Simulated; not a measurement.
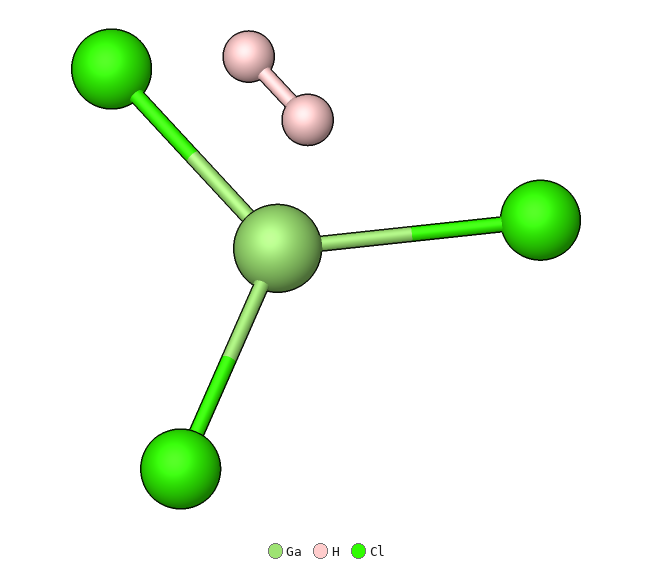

Harmonic vibrations computed with RKS PBE0-D4/def2-TZVP at a stationary point of the same level.

Q: Is this a minimum or a saddle point?

A: A minimum: no imaginary frequency, and the lowest mode lies at 40 cm⁻¹.

Q: How many vibrational modes are there, and where do they lie?

A: 12 modes: 40, 117, 122, 123, 161, 168, 206, 380, 465, 467, 512, 4325 cm⁻¹.

A run of the PBE0-D4/def2-TZVP vibrational analysis behind this (6 atoms in its input) took 65 s on 4 threads of Arm Neoverse V2. The host was shared, and the program was a development build.
